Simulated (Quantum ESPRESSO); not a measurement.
# Voltage at the next charge: Ni(111), 4 layers, one monolayer of N on fcc sites against an electrode

How the rows were computed: Quantum ESPRESSO 7.5, PBE, GBRV ultrasoft; ESM with bc3, a metal electrode 6.06 Å above the top atoms; cell area 5.365 Å²; ions fixed. V is the potential energy of an electron at the electrode over the slab's Fermi level, divided by e, so that it equals the work function at zero charge; positive charge removes electrons.

```
charge (e a cell)   V (V)
                0   7.502
            0.008   8.922
           0.0161  10.361
```

To predict: What is V at a charge of 0.0322 e, and what capacitance do the rows imply?

**Fit.** The last two rows give dV/dq = (10.361 − 8.922)/(0.0161 − 0.008) = 177.7 V/e, so C = 1602/(5.365 × 177.7) = 1.68 µF/cm², an effective gap of 8.854/1.68 = 5.27 Å. At constant C, V = 10.361 + 177.7 × 0.0161 = 13.22 V.

What the calculation gave: V = 13.235 V; the estimate misses by −0.01 V, 0.5 % of the step. Over the three intervals C goes 1.68, 1.68 and 1.67 µF/cm².

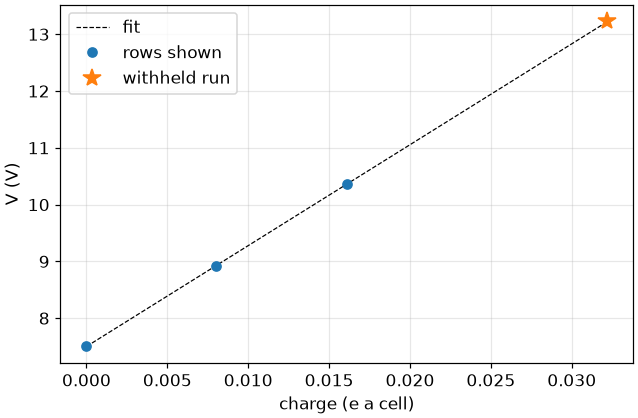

The rows shown, the fit and the withheld run.

Caveats: Vacuum fills the gap; a dielectric or electrolyte would change C. The slab is thin.

Measured cost of this study's runs, whether or not they are used above (Quantum ESPRESSO's pw.x, SCF, PBE, spin-polarised, Ni4N, 5 atoms, k-mesh 12×12×1, cutoff 40 Ry): 4 runs, 84 to 95 s each, on 4 MPI ranks of Arm Neoverse V2, shared host.

[Logs are printed without paths, hosts, clocks, repeated set-up lines and the standing remarks that a program may print on its own settings, such as how far it seeks lower states.]
